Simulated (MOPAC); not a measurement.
# Run report: C₂H₄OSi (charge +1), single-point calculation

The run: single-point calculation of C₂H₄OSi, charge +1, multiplicity 2. Method and program: PM3, unrestricted (MOPAC 23.2.5).

The geometry was optimised with PM3.

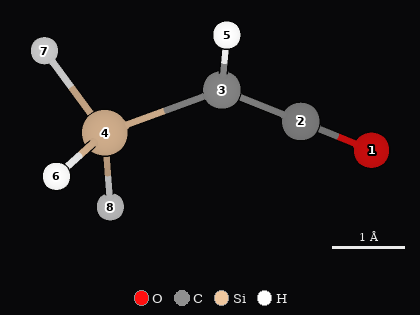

**Figure 1.** The structure as given in the input (ball-and-stick view, seen at a tilt; atoms are numbered from 1 in the order of the input). Bond lengths as drawn: C–C 1.31 Å, C–H 1.09 Å, C–O 1.18 Å, C–Si 1.79 Å and H–Si 1.50 Å.

Input (mol.mop):
```
PM3 DOUBLET 1SCF DISP CHARGE=1 AUX(PRECISION=6) THREADS=1


O      1.478647 +1    -1.288249 +1     1.952840 +1
C      1.167912 +1    -0.646251 +1     1.017340 +1
C      0.815351 +1     0.064656 +1    -0.019522 +1
Si    -0.896002 +1     0.285550 +1    -0.511576 +1
H      1.589874 +1     0.549186 +1    -0.618035 +1
H     -1.246689 +1     1.740297 +1    -0.487425 +1
H     -1.092294 +1    -0.223518 +1    -1.905157 +1
H     -1.827547 +1    -0.446429 +1     0.401048 +1
```

Command:
```bash
mopac mol.mop
```

Log:
```
MOPAC v23.2.5
PM3 CALCULATION RESULTS

 *  PM3        - The PM3 Hamiltonian to be used
 *  DOUBLET    - SPIN STATE DEFINED AS A DOUBLET
 *
 *
 *
 *                 CHARGE ON SYSTEM = +1
 *
 *
 *
 *  1SCF       - DO 1 SCF AND THEN STOP
 *  THREADS=1  - MULTI-THREADING NOT USED
 *  AUX        - OUTPUT AUXILIARY INFORMATION
 *  DISP       - PRINT DISPERSION AND HYDROGEN BOND ENERGIES
PM3 DOUBLET 1SCF DISP CHARGE=1 AUX(PRECISION=6) THREADS=1

   ATOM   CHEMICAL          X               Y               Z
  NUMBER   SYMBOL      (ANGSTROMS)     (ANGSTROMS)     (ANGSTROMS)

     1       O          1.47864700  *  -1.28824900  *   1.95284000  *
     2       C          1.16791200  *  -0.64625100  *   1.01734000  *
     3       C          0.81535100  *   0.06465600  *  -0.01952200  *
     4      Si         -0.89600200  *   0.28555000  *  -0.51157600  *
     5       H          1.58987400  *   0.54918600  *  -0.61803500  *
     6       H         -1.24668900  *   1.74029700  *  -0.48742500  *
     7       H         -1.09229400  *  -0.22351800  *  -1.90515700  *
     8       H         -1.82754700  *  -0.44642900  *   0.40104800  *

          CARTESIAN COORDINATES

    NO.       ATOM           X           Y           Z

     1         O          1.4786     -1.2882      1.9528
     2         C          1.1679     -0.6463      1.0173
     3         C          0.8154      0.0647     -0.0195
     4        Si         -0.8960      0.2856     -0.5116
     5         H          1.5899      0.5492     -0.6180
     6         H         -1.2467      1.7403     -0.4874
     7         H         -1.0923     -0.2235     -1.9052
     8         H         -1.8275     -0.4464      0.4010

           Empirical Formula: C2 H4 O Si  =     8 atoms

      MOLECULAR POINT GROUP   :   Cs

 DOUBLET STATE CALCULATION

          UHF CALCULATION, NO. OF ALPHA ELECTRONS =   11
                           NO. OF BETA  ELECTRONS =   10

 -------------------------------------------------------------------------------
 PM3 DOUBLET 1SCF DISP CHARGE=1 AUX(PRECISION=6) THREADS=1

     1SCF WAS SPECIFIED, SO BFGS WAS NOT USED
     SCF FIELD WAS ACHIEVED

                              PM3 CALCULATION

          FINAL HEAT OF FORMATION =        189.08168 KCAL/MOL =     791.11774 KJ/MOL

          TOTAL ENERGY            =     -15100.63588 KCAL/MOL = ELECTRONIC ENERGY + CORE-CORE REPULSION
          ENERGY OF ATOMS         =      15289.71756 KCAL/MOL
                              SUM =        189.08168 KCAL/MOL
          DISPERSION ENERGY       =          0.00000 KCAL/MOL
                              SUM =        189.08168 KCAL/MOL = FINAL HEAT OF FORMATION

          TOTAL ENERGY            =       -654.82555 EV
          ELECTRONIC ENERGY       =      -1761.37573 EV
          CORE-CORE REPULSION     =       1106.55018 EV
          COSMO AREA              =        115.81 SQUARE ANGSTROMS
          COSMO VOLUME            =        103.01 CUBIC ANGSTROMS

          IONIZATION POTENTIAL    =         15.712912 EV
          ALPHA SOMO LUMO (EV)    =        -15.713 -6.347
          BETA  SOMO LUMO (EV)    =        -15.873 -8.338
          NO. OF ALPHA ELECTRONS  =         11
          NO. OF BETA  ELECTRONS  =         10
          MOLECULAR WEIGHT        =         72.1385         POINT GROUP:  Cs

          MOLECULAR DIMENSIONS (Angstroms)

            Atom       Atom       Distance
            H     7    O     1     4.75684
            H     8    H     5     3.61556
            O     1    H     6     2.34030

          SCF CALCULATIONS        =          1

          WALL-CLOCK TIME         =      0.016 SECONDS
          COMPUTATION TIME        =      0.013 SECONDS

   ATOM   CHEMICAL          X               Y               Z
  NUMBER   SYMBOL      (ANGSTROMS)     (ANGSTROMS)     (ANGSTROMS)

     1       O          1.47864700  *  -1.28824900  *   1.95284000  *
     2       C          1.16791200  *  -0.64625100  *   1.01734000  *
     3       C          0.81535100  *   0.06465600  *  -0.01952200  *
     4      Si         -0.89600200  *   0.28555000  *  -0.51157600  *
     5       H          1.58987400  *   0.54918600  *  -0.61803500  *
     6       H         -1.24668900  *   1.74029700  *  -0.48742500  *
     7       H         -1.09229400  *  -0.22351800  *  -1.90515700  *
     8       H         -1.82754700  *  -0.44642900  *   0.40104800  *

                             CARTESIAN COORDINATES

   1    O        1.478647000    -1.288249000     1.952840000
   2    C        1.167912000    -0.646251000     1.017340000
   3    C        0.815351000     0.064656000    -0.019522000
   4   Si       -0.896002000     0.285550000    -0.511576000
   5    H        1.589874000     0.549186000    -0.618035000
   6    H       -1.246689000     1.740297000    -0.487425000
   7    H       -1.092294000    -0.223518000    -1.905157000
   8    H       -1.827547000    -0.446429000     0.401048000

           Empirical Formula: C2 H4 O Si  =     8 atoms

      MOLECULAR POINT GROUP   :   Cs

          ALPHA EIGENVALUES
 -45.46250 -37.73375 -26.06485 -23.65817 -23.12259 -23.04707 -20.44831 -18.26551
 -17.96303 -16.05520 -15.71291  -6.34737  -5.72308  -5.35201  -4.47511  -3.23138
  -2.38726  -2.37649  -1.98291  -0.03385

           BETA EIGENVALUES
 -45.40957 -36.83677 -25.82349 -23.41229 -22.84094 -21.94557 -20.14710 -17.70985
 -16.17374 -15.87284  -8.33841  -6.40003  -4.88042  -4.44502  -4.18454  -2.96901
  -2.29608  -1.98117  -1.67363   0.09992

              NET ATOMIC CHARGES AND DIPOLE CONTRIBUTIONS

  ATOM NO.   TYPE          CHARGE      No. of ELECS.   s-Pop       p-Pop
    1          O           0.067039        5.9330     1.84285     4.09011
    2          C           0.446454        3.5535     1.22111     2.33243
    3          C          -0.223258        4.2233     1.23856     2.98469
    4         Si           0.747695        3.2523     0.87672     2.37558
    5          H           0.193324        0.8067     0.80668
    6          H          -0.058551        1.0586     1.05855
    7          H          -0.058931        1.0589     1.05893
    8          H          -0.113773        1.1138     1.11377
 DIPOLE           X         Y         Z       TOTAL
 POINT-CHG.     0.710     0.678    -0.869     1.311
 HYBRID         1.132    -0.179     0.372     1.205
 SUM            1.842     0.499    -0.497     1.972

          ATOMIC ORBITAL ELECTRON POPULATIONS

     Atom    s        px        py        pz
    1  O   1.84285   1.45027   1.36000   1.27984
    2  C   1.22111   0.67062   0.80748   0.85433
    3  C   1.23856   1.17611   0.90630   0.90228
    4 Si   0.87672   0.63595   0.87483   0.86480
    5  H   0.80668
    6  H   1.05855
    7  H   1.05893
    8  H   1.11377

                    (SZ)    =    0.500000
                    (S**2)  =    0.785536

          ATOMIC ORBITAL SPIN POPULATIONS

    Atom   Total    s     px     py     pz
         Atomic
    1  O  0.2815  0.000  0.021  0.171  0.089
    2  C -0.0936 -0.021 -0.022 -0.028 -0.023
    3  C  0.8151  0.048  0.060  0.456  0.251
    4 Si -0.1881 -0.036 -0.053 -0.050 -0.049
    5  H -0.0523 -0.052
    6  H  0.1140  0.114
    7  H  0.1124  0.112
    8  H  0.0111  0.011

 *                    *
 * JOB ENDED NORMALLY *
 *                    *

 TOTAL JOB TIME:             0.02 SECONDS

 == MOPAC DONE ==
```

Key numbers:

```tsv
quantity	value
outcome	converged
total energy	−24.064395 hartree
dispersion energy	0.000000 hartree
heat of formation	189.08 kcal/mol
basis functions	20
⟨S²⟩	0.786
hardware	1 thread of Arm Neoverse N1, 90 GiB of memory available, shared host
peak memory	0.088 GiB
```

Notes:

MOPAC's energies along a path are heats of formation.
